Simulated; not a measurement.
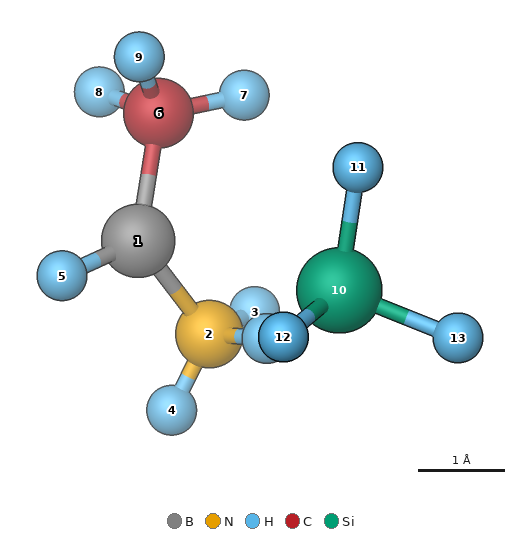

The starting structure (ball-and-stick view, seen at a tilt; atoms are numbered from 1 in the order of the input). Bond lengths as drawn: B–C 1.56 Å, B–H 1.18 Å, B–N 1.54 Å, C–H 1.08 to 1.09 Å, H–N 1.01 to 1.10 Å and H–Si 1.50 Å.

CH10BNSi: molecular dynamics (part 1 of 3)

CH10BNSi, computed with RHF/6-31G*.

It belongs to a series of runs on one base structure; here: dynamics from the highest image of the converged band. Figures and captions count atoms from 1; the log counts them from 0 in places.

## The input
```yaml
crystal:
  periodic: [false, false, false]
  atoms:
    - { symbol: B, position_ang: [-0.111207, 0.276237, 0.189376] }
    - { symbol: "N", position_ang: [-0.135195, 0.236301, 1.724941] }
    - { symbol: H, position_ang: [-1.012207, 0.430323, 2.177851] }
    - { symbol: H, position_ang: [0.624257, 0.690308, 2.203077] }
    - { symbol: H, position_ang: [0.958623, 0.457703, -0.274708] }
    - { symbol: C, position_ang: [-1.459339, 0.297716, -0.598891] }
    - { symbol: H, position_ang: [-2.28521, -0.168651, -0.072991] }
    - { symbol: H, position_ang: [-1.722997, 1.344863, -0.773206] }
    - { symbol: H, position_ang: [-1.360329, -0.169673, -1.571304] }
    - { symbol: Si, position_ang: [0.316104, -2.92359, 0.823942] }
    - { symbol: H, position_ang: [-0.580926, -3.420877, -0.277265] }
    - { symbol: H, position_ang: [1.674419, -3.314163, 0.318962] }
    - { symbol: H, position_ang: [0.074197, -3.94537, 1.899048] }
    - { symbol: H, position_ang: [0.032807, -0.84993, 1.717269] }
basis:
  gaussian: { orbitals: "6-31G*" }
hamiltonian:
  xc: hf
md:
  timestep: 0.5
  n_steps: 200
  ensemble: nve
  temperature: 300.0
  initial_velocities: maxwell_boltzmann
  seed: 5178
```

Run as:
```bash
dft run input.yaml --threads 1 --pin off --max-ram 2048MiB --backend cpu --events-out ev --progress --plain --runs-dir out
```

## What the program printed
```
Engine: dft, aarch64-unknown-linux-gnu
Functional definition: HF
  exchange = exact_x
  correlation = 0
1005 factors; integrals over basis functions are off by at most 4.2e-4 eV
mean field evaluation 1: about -11198.8113 eV, gradient 2.8e1 eV
mean field evaluation 2: about -11198.8688 eV, gradient 2.8e1 eV
mean field evaluation 4: about -11201.3443 eV, gradient 2.9e0 eV
mean field evaluation 8: about -11201.3761 eV, gradient 1.9e-1 eV
mean field -11201.37630808 eV, -411.6429867562 hartree, gradient 2.7e-5 eV, S^2 0.000000; 0 other end points of the search recorded, 0 dependent functions left out
the calculation of the forces begins
reference -11201.37630808 eV, -411.6429867562 hartree; 21, 21 occupied and 63, 63 virtual orbitals, 1005 factors
md step     0: t =     0.00 fs  T =   300.0 K  F+E_penalty+E_count = -11201.37630808 eV  E_kin = 0.465336 eV  conserved = -11200.91097208 eV  (35 SCF iters)
these checks for a lower state are left out or cut short: starts, cluster_reference, orbital_swaps, neighbouring_geometries, increment
1005 factors; integrals over basis functions are off by at most 4.3e-4 eV
mean field evaluation 16: about -11201.3646 eV, gradient 2.2e-4 eV
mean field -11201.36457184 eV, -411.6425554574 hartree, gradient 1.4e-5 eV, S^2 0.000000; 0 other end points of the search recorded, 0 dependent functions left out
the calculation of the forces begins
reference -11201.36457184 eV, -411.6425554574 hartree; 21, 21 occupied and 63, 63 virtual orbitals, 1005 factors
md step     1: t =     0.50 fs  T =   292.6 K  F+E_penalty+E_count = -11201.36457184 eV  E_kin = 0.453928 eV  conserved = -11200.91064375 eV  (34 SCF iters)
[... from here on the SCF iterations and repeated set-up lines of each step are left out, up to the last step ...]
md step     2: t =     1.00 fs  T =   272.9 K  F+E_penalty+E_count = -11201.33339717 eV  E_kin = 0.423366 eV  conserved = -11200.91003128 eV  (33 SCF iters)
md step     3: t =     1.50 fs  T =   246.7 K  F+E_penalty+E_count = -11201.29209268 eV  E_kin = 0.382717 eV  conserved = -11200.90937617 eV  (33 SCF iters)
md step     4: t =     2.00 fs  T =   220.5 K  F+E_penalty+E_count = -11201.25085453 eV  E_kin = 0.341988 eV  conserved = -11200.90886686 eV  (27 SCF iters)
md step     5: t =     2.50 fs  T =   199.3 K  F+E_penalty+E_count = -11201.21770316 eV  E_kin = 0.309086 eV  conserved = -11200.90861696 eV  (25 SCF iters)
md step     6: t =     3.00 fs  T =   185.6 K  F+E_penalty+E_count = -11201.19659562 eV  E_kin = 0.287929 eV  conserved = -11200.90866615 eV  (26 SCF iters)
md step     7: t =     3.50 fs  T =   179.1 K  F+E_penalty+E_count = -11201.18676885 eV  E_kin = 0.277789 eV  conserved = -11200.90898024 eV  (25 SCF iters)
md step     8: t =     4.00 fs  T =   176.6 K  F+E_penalty+E_count = -11201.18333054 eV  E_kin = 0.273885 eV  conserved = -11200.90944541 eV  (34 SCF iters)
md step     9: t =     4.50 fs  T =   173.6 K  F+E_penalty+E_count = -11201.17915154 eV  E_kin = 0.269282 eV  conserved = -11200.90986978 eV  (33 SCF iters)
md step    10: t =     5.00 fs  T =   166.3 K  F+E_penalty+E_count = -11201.16793789 eV  E_kin = 0.257912 eV  conserved = -11200.91002616 eV  (34 SCF iters)
md step    11: t =     5.50 fs  T =   153.4 K  F+E_penalty+E_count = -11201.14770391 eV  E_kin = 0.237937 eV  conserved = -11200.90976689 eV  (34 SCF iters)
md step    12: t =     6.00 fs  T =   137.7 K  F+E_penalty+E_count = -11201.12284104 eV  E_kin = 0.213665 eV  conserved = -11200.90917581 eV  (33 SCF iters)
md step    13: t =     6.50 fs  T =   125.1 K  F+E_penalty+E_count = -11201.10261032 eV  E_kin = 0.194004 eV  conserved = -11200.90860603 eV  (33 SCF iters)
md step    14: t =     7.00 fs  T =   120.7 K  F+E_penalty+E_count = -11201.09574807 eV  E_kin = 0.187291 eV  conserved = -11200.90845757 eV  (27 SCF iters)
md step    15: t =     7.50 fs  T =   126.2 K  F+E_penalty+E_count = -11201.10454897 eV  E_kin = 0.195709 eV  conserved = -11200.90883959 eV  (26 SCF iters)
md step    16: t =     8.00 fs  T =   137.8 K  F+E_penalty+E_count = -11201.12324422 eV  E_kin = 0.213760 eV  conserved = -11200.90948441 eV  (26 SCF iters)
md step    17: t =     8.50 fs  T =   149.5 K  F+E_penalty+E_count = -11201.14189752 eV  E_kin = 0.231892 eV  conserved = -11200.91000522 eV  (33 SCF iters)
md step    18: t =     9.00 fs  T =   156.0 K  F+E_penalty+E_count = -11201.15221668 eV  E_kin = 0.242037 eV  conserved = -11200.91017935 eV  (33 SCF iters)
md step    19: t =     9.50 fs  T =   155.4 K  F+E_penalty+E_count = -11201.15111935 eV  E_kin = 0.241109 eV  conserved = -11200.91001035 eV  (33 SCF iters)
md step    20: t =    10.00 fs  T =   149.1 K  F+E_penalty+E_count = -11201.14090631 eV  E_kin = 0.231274 eV  conserved = -11200.90963218 eV  (34 SCF iters)
md step    21: t =    10.50 fs  T =   140.6 K  F+E_penalty+E_count = -11201.12730241 eV  E_kin = 0.218096 eV  conserved = -11200.90920647 eV  (33 SCF iters)
md step    22: t =    11.00 fs  T =   134.1 K  F+E_penalty+E_count = -11201.11691214 eV  E_kin = 0.208040 eV  conserved = -11200.90887256 eV  (35 SCF iters)
md step    23: t =    11.50 fs  T =   133.0 K  F+E_penalty+E_count = -11201.11495442 eV  E_kin = 0.206224 eV  conserved = -11200.90873044 eV  (27 SCF iters)
md step    24: t =    12.00 fs  T =   138.5 K  F+E_penalty+E_count = -11201.12362687 eV  E_kin = 0.214796 eV  conserved = -11200.90883056 eV  (27 SCF iters)
md step    25: t =    12.50 fs  T =   149.7 K  F+E_penalty+E_count = -11201.14130713 eV  E_kin = 0.232148 eV  conserved = -11200.90915868 eV  (34 SCF iters)
md step    26: t =    13.00 fs  T =   163.2 K  F+E_penalty+E_count = -11201.16283400 eV  E_kin = 0.253215 eV  conserved = -11200.90961892 eV  (33 SCF iters)
md step    27: t =    13.50 fs  T =   174.8 K  F+E_penalty+E_count = -11201.18109733 eV  E_kin = 0.271065 eV  conserved = -11200.91003251 eV  (34 SCF iters)
md step    28: t =    14.00 fs  T =   180.3 K  F+E_penalty+E_count = -11201.18987354 eV  E_kin = 0.279688 eV  conserved = -11200.91018514 eV  (34 SCF iters)
md step    29: t =    14.50 fs  T =   178.7 K  F+E_penalty+E_count = -11201.18707074 eV  E_kin = 0.277122 eV  conserved = -11200.90994884 eV  (34 SCF iters)
md step    30: t =    15.00 fs  T =   172.2 K  F+E_penalty+E_count = -11201.17649596 eV  E_kin = 0.267067 eV  conserved = -11200.90942885 eV  (32 SCF iters)
md step    31: t =    15.50 fs  T =   165.8 K  F+E_penalty+E_count = -11201.16608043 eV  E_kin = 0.257109 eV  conserved = -11200.90897130 eV  (32 SCF iters)
md step    32: t =    16.00 fs  T =   163.6 K  F+E_penalty+E_count = -11201.16267395 eV  E_kin = 0.253759 eV  conserved = -11200.90891471 eV  (33 SCF iters)
md step    33: t =    16.50 fs  T =   166.2 K  F+E_penalty+E_count = -11201.16711221 eV  E_kin = 0.257838 eV  conserved = -11200.90927372 eV  (33 SCF iters)
md step    34: t =    17.00 fs  T =   170.4 K  F+E_penalty+E_count = -11201.17399447 eV  E_kin = 0.264267 eV  conserved = -11200.90972740 eV  (33 SCF iters)
md step    35: t =    17.50 fs  T =   171.8 K  F+E_penalty+E_count = -11201.17634841 eV  E_kin = 0.266424 eV  conserved = -11200.90992457 eV  (32 SCF iters)
md step    36: t =    18.00 fs  T =   168.4 K  F+E_penalty+E_count = -11201.17088545 eV  E_kin = 0.261138 eV  conserved = -11200.90974782 eV  (32 SCF iters)
md step    37: t =    18.50 fs  T =   161.6 K  F+E_penalty+E_count = -11201.15995407 eV  E_kin = 0.250638 eV  conserved = -11200.90931577 eV  (32 SCF iters)
md step    38: t =    19.00 fs  T =   155.4 K  F+E_penalty+E_count = -11201.14994632 eV  E_kin = 0.241119 eV  conserved = -11200.90882693 eV  (32 SCF iters)
md step    39: t =    19.50 fs  T =   154.7 K  F+E_penalty+E_count = -11201.14833559 eV  E_kin = 0.239910 eV  conserved = -11200.90842546 eV  (32 SCF iters)
md step    40: t =    20.00 fs  T =   163.3 K  F+E_penalty+E_count = -11201.16138982 eV  E_kin = 0.253231 eV  conserved = -11200.90815866 eV  (33 SCF iters)
md step    41: t =    20.50 fs  T =   183.9 K  F+E_penalty+E_count = -11201.19332318 eV  E_kin = 0.285323 eV  conserved = -11200.90800018 eV  (33 SCF iters)
md step    42: t =    21.00 fs  T =   218.4 K  F+E_penalty+E_count = -11201.24664025 eV  E_kin = 0.338751 eV  conserved = -11200.90788942 eV  (32 SCF iters)
md step    43: t =    21.50 fs  T =   267.8 K  F+E_penalty+E_count = -11201.32314339 eV  E_kin = 0.415390 eV  conserved = -11200.90775291 eV  (32 SCF iters)
md step    44: t =    22.00 fs  T =   333.8 K  F+E_penalty+E_count = -11201.42527461 eV  E_kin = 0.517758 eV  conserved = -11200.90751657 eV  (33 SCF iters)
md step    45: t =    22.50 fs  T =   419.3 K  F+E_penalty+E_count = -11201.55756667 eV  E_kin = 0.650417 eV  conserved = -11200.90714975 eV  (32 SCF iters)
md step    46: t =    23.00 fs  T =   529.1 K  F+E_penalty+E_count = -11201.72744464 eV  E_kin = 0.820651 eV  conserved = -11200.90679326 eV  (32 SCF iters)
md step    47: t =    23.50 fs  T =   668.2 K  F+E_penalty+E_count = -11201.94335294 eV  E_kin = 1.036393 eV  conserved = -11200.90696041 eV  (32 SCF iters)
md step    48: t =    24.00 fs  T =   837.2 K  F+E_penalty+E_count = -11202.20725327 eV  E_kin = 1.298628 eV  conserved = -11200.90862496 eV  (31 SCF iters)
md step    49: t =    24.50 fs  T =  1023.5 K  F+E_penalty+E_count = -11202.50046022 eV  E_kin = 1.587571 eV  conserved = -11200.91288944 eV  (30 SCF iters)
md step    50: t =    25.00 fs  T =  1191.5 K  F+E_penalty+E_count = -11202.76820639 eV  E_kin = 1.848095 eV  conserved = -11200.92011187 eV  (30 SCF iters)
md step    51: t =    25.50 fs  T =  1281.6 K  F+E_penalty+E_count = -11202.91655579 eV  E_kin = 1.987849 eV  conserved = -11200.92870724 eV  (30 SCF iters)
md step    52: t =    26.00 fs  T =  1229.0 K  F+E_penalty+E_count = -11202.84019626 eV  E_kin = 1.906267 eV  conserved = -11200.93392962 eV  (31 SCF iters)
md step    53: t =    26.50 fs  T =  1011.2 K  F+E_penalty+E_count = -11202.49688563 eV  E_kin = 1.568569 eV  conserved = -11200.92831664 eV  (31 SCF iters)
md step    54: t =    27.00 fs  T =   710.4 K  F+E_penalty+E_count = -11202.01105280 eV  E_kin = 1.101915 eV  conserved = -11200.90913745 eV  (31 SCF iters)
md step    55: t =    27.50 fs  T =   515.0 K  F+E_penalty+E_count = -11201.68973279 eV  E_kin = 0.798889 eV  conserved = -11200.89084362 eV  (31 SCF iters)
md step    56: t =    28.00 fs  T =   585.2 K  F+E_penalty+E_count = -11201.80218449 eV  E_kin = 0.907778 eV  conserved = -11200.89440653 eV  (31 SCF iters)
md step    57: t =    28.50 fs  T =   891.4 K  F+E_penalty+E_count = -11202.29765616 eV  E_kin = 1.382626 eV  conserved = -11200.91502971 eV  (30 SCF iters)
md step    58: t =    29.00 fs  T =  1248.7 K  F+E_penalty+E_count = -11202.86758214 eV  E_kin = 1.936925 eV  conserved = -11200.93065699 eV  (30 SCF iters)
md step    59: t =    29.50 fs  T =  1493.1 K  F+E_penalty+E_count = -11203.24904907 eV  E_kin = 2.315924 eV  conserved = -11200.93312471 eV  (30 SCF iters)
md step    60: t =    30.00 fs  T =  1570.7 K  F+E_penalty+E_count = -11203.36426113 eV  E_kin = 2.436398 eV  conserved = -11200.92786362 eV  (30 SCF iters)
md step    61: t =    30.50 fs  T =  1509.0 K  F+E_penalty+E_count = -11203.26169896 eV  E_kin = 2.340605 eV  conserved = -11200.92109372 eV  (30 SCF iters)
md step    62: t =    31.00 fs  T =  1360.9 K  F+E_penalty+E_count = -11203.02656483 eV  E_kin = 2.110990 eV  conserved = -11200.91557450 eV  (30 SCF iters)
md step    63: t =    31.50 fs  T =  1175.3 K  F+E_penalty+E_count = -11202.73475495 eV  E_kin = 1.823076 eV  conserved = -11200.91167940 eV  (30 SCF iters)
md step    64: t =    32.00 fs  T =   988.9 K  F+E_penalty+E_count = -11202.44276952 eV  E_kin = 1.533830 eV  conserved = -11200.90893993 eV  (30 SCF iters)
md step    65: t =    32.50 fs  T =   828.4 K  F+E_penalty+E_count = -11202.19188808 eV  E_kin = 1.284924 eV  conserved = -11200.90696363 eV  (31 SCF iters)
md step    66: t =    33.00 fs  T =   713.5 K  F+E_penalty+E_count = -11202.01244376 eV  E_kin = 1.106708 eV  conserved = -11200.90573586 eV  (34 SCF iters)
md step    67: t =    33.50 fs  T =   656.3 K  F+E_penalty+E_count = -11201.92337943 eV  E_kin = 1.017989 eV  conserved = -11200.90539010 eV  (31 SCF iters)
md step    68: t =    34.00 fs  T =   660.4 K  F+E_penalty+E_count = -11201.93014188 eV  E_kin = 1.024318 eV  conserved = -11200.90582413 eV  (32 SCF iters)
md step    69: t =    34.50 fs  T =   721.7 K  F+E_penalty+E_count = -11202.02612204 eV  E_kin = 1.119442 eV  conserved = -11200.90668030 eV  (31 SCF iters)
md step    70: t =    35.00 fs  T =   831.8 K  F+E_penalty+E_count = -11202.19788603 eV  E_kin = 1.290206 eV  conserved = -11200.90767979 eV  (31 SCF iters)
md step    71: t =    35.50 fs  T =   980.4 K  F+E_penalty+E_count = -11202.42951948 eV  E_kin = 1.520668 eV  conserved = -11200.90885151 eV  (31 SCF iters)
md step    72: t =    36.00 fs  T =  1155.4 K  F+E_penalty+E_count = -11202.70263425 eV  E_kin = 1.792171 eV  conserved = -11200.91046278 eV  (31 SCF iters)
md step    73: t =    36.50 fs  T =  1340.9 K  F+E_penalty+E_count = -11202.99276918 eV  E_kin = 2.079927 eV  conserved = -11200.91284222 eV  (31 SCF iters)
md step    74: t =    37.00 fs  T =  1514.1 K  F+E_penalty+E_count = -11203.26486424 eV  E_kin = 2.348626 eV  conserved = -11200.91623783 eV  (31 SCF iters)
md step    75: t =    37.50 fs  T =  1643.9 K  F+E_penalty+E_count = -11203.47044018 eV  E_kin = 2.549849 eV  conserved = -11200.92059140 eV  (30 SCF iters)
md step    76: t =    38.00 fs  T =  1692.6 K  F+E_penalty+E_count = -11203.55043472 eV  E_kin = 2.625437 eV  conserved = -11200.92499758 eV  (30 SCF iters)
md step    77: t =    38.50 fs  T =  1627.6 K  F+E_penalty+E_count = -11203.45161301 eV  E_kin = 2.524676 eV  conserved = -11200.92693670 eV  (30 SCF iters)
md step    78: t =    39.00 fs  T =  1446.2 K  F+E_penalty+E_count = -11203.16571405 eV  E_kin = 2.243191 eV  conserved = -11200.92252332 eV  (31 SCF iters)
md step    79: t =    39.50 fs  T =  1206.8 K  F+E_penalty+E_count = -11202.78229404 eV  E_kin = 1.871906 eV  conserved = -11200.91038786 eV  (30 SCF iters)
md step    80: t =    40.00 fs  T =  1030.5 K  F+E_penalty+E_count = -11202.49619126 eV  E_kin = 1.598384 eV  conserved = -11200.89780735 eV  (30 SCF iters)
md step    81: t =    40.50 fs  T =  1030.3 K  F+E_penalty+E_count = -11202.49488674 eV  E_kin = 1.598113 eV  conserved = -11200.89677381 eV  (30 SCF iters)
md step    82: t =    41.00 fs  T =  1215.8 K  F+E_penalty+E_count = -11202.79390887 eV  E_kin = 1.885839 eV  conserved = -11200.90806951 eV  (30 SCF iters)
md step    83: t =    41.50 fs  T =  1486.6 K  F+E_penalty+E_count = -11203.22607338 eV  E_kin = 2.305887 eV  conserved = -11200.92018637 eV  (30 SCF iters)
md step    84: t =    42.00 fs  T =  1723.1 K  F+E_penalty+E_count = -11203.59789651 eV  E_kin = 2.672712 eV  conserved = -11200.92518472 eV  (30 SCF iters)
md step    85: t =    42.50 fs  T =  1860.7 K  F+E_penalty+E_count = -11203.81006128 eV  E_kin = 2.886107 eV  conserved = -11200.92395394 eV  (29 SCF iters)
md step    86: t =    43.00 fs  T =  1893.6 K  F+E_penalty+E_count = -11203.85747676 eV  E_kin = 2.937235 eV  conserved = -11200.92024218 eV  (30 SCF iters)
md step    87: t =    43.50 fs  T =  1845.9 K  F+E_penalty+E_count = -11203.77973197 eV  E_kin = 2.863257 eV  conserved = -11200.91647501 eV  (30 SCF iters)
md step    88: t =    44.00 fs  T =  1747.6 K  F+E_penalty+E_count = -11203.62417143 eV  E_kin = 2.710689 eV  conserved = -11200.91348287 eV  (30 SCF iters)
md step    89: t =    44.50 fs  T =  1624.4 K  F+E_penalty+E_count = -11203.43103077 eV  E_kin = 2.519710 eV  conserved = -11200.91132041 eV  (34 SCF iters)
md step    90: t =    45.00 fs  T =  1496.3 K  F+E_penalty+E_count = -11203.23069023 eV  E_kin = 2.320869 eV  conserved = -11200.90982102 eV  (30 SCF iters)
md step    91: t =    45.50 fs  T =  1377.1 K  F+E_penalty+E_count = -11203.04494182 eV  E_kin = 2.136120 eV  conserved = -11200.90882158 eV  (30 SCF iters)
md step    92: t =    46.00 fs  T =  1276.8 K  F+E_penalty+E_count = -11202.88869700 eV  E_kin = 1.980479 eV  conserved = -11200.90821837 eV  (30 SCF iters)
md step    93: t =    46.50 fs  T =  1201.2 K  F+E_penalty+E_count = -11202.77111754 eV  E_kin = 1.863164 eV  conserved = -11200.90795378 eV  (30 SCF iters)
md step    94: t =    47.00 fs  T =  1152.9 K  F+E_penalty+E_count = -11202.69626212 eV  E_kin = 1.788282 eV  conserved = -11200.90797976 eV  (30 SCF iters)
md step    95: t =    47.50 fs  T =  1131.8 K  F+E_penalty+E_count = -11202.66374067 eV  E_kin = 1.755520 eV  conserved = -11200.90822105 eV  (31 SCF iters)
md step    96: t =    48.00 fs  T =  1135.5 K  F+E_penalty+E_count = -11202.66988846 eV  E_kin = 1.761336 eV  conserved = -11200.90855287 eV  (31 SCF iters)
md step    97: t =    48.50 fs  T =  1161.1 K  F+E_penalty+E_count = -11202.70974146 eV  E_kin = 1.800932 eV  conserved = -11200.90880990 eV  (31 SCF iters)
md step    98: t =    49.00 fs  T =  1206.1 K  F+E_penalty+E_count = -11202.77959856 eV  E_kin = 1.870752 eV  conserved = -11200.90884704 eV  (31 SCF iters)
md step    99: t =    49.50 fs  T =  1270.4 K  F+E_penalty+E_count = -11202.87915740 eV  E_kin = 1.970499 eV  conserved = -11200.90865804 eV  (30 SCF iters)
md step   100: t =    50.00 fs  T =  1355.8 K  F+E_penalty+E_count = -11203.01143727 eV  E_kin = 2.102953 eV  conserved = -11200.90848452 eV  (31 SCF iters)
md step   101: t =    50.50 fs  T =  1463.6 K  F+E_penalty+E_count = -11203.17902466 eV  E_kin = 2.270250 eV  conserved = -11200.90877456 eV  (31 SCF iters)
md step   102: t =    51.00 fs  T =  1590.8 K  F+E_penalty+E_count = -11203.37747754 eV  E_kin = 2.467538 eV  conserved = -11200.90993982 eV  (31 SCF iters)
md step   103: t =    51.50 fs  T =  1726.1 K  F+E_penalty+E_count = -11203.58950918 eV  E_kin = 2.677387 eV  conserved = -11200.91212231 eV  (31 SCF iters)
md step   104: t =    52.00 fs  T =  1849.1 K  F+E_penalty+E_count = -11203.78336344 eV  E_kin = 2.868169 eV  conserved = -11200.91519477 eV  (30 SCF iters)
md step   105: t =    52.50 fs  T =  1932.0 K  F+E_penalty+E_count = -11203.91560678 eV  E_kin = 2.996774 eV  conserved = -11200.91883263 eV  (29 SCF iters)
```

Time and hardware: the run behind this (14 atoms in its input) took 5.2 min of wall time on one thread of Arm Neoverse V2, with a peak memory of 0.15 GiB. The host was shared, and the program was a development build.
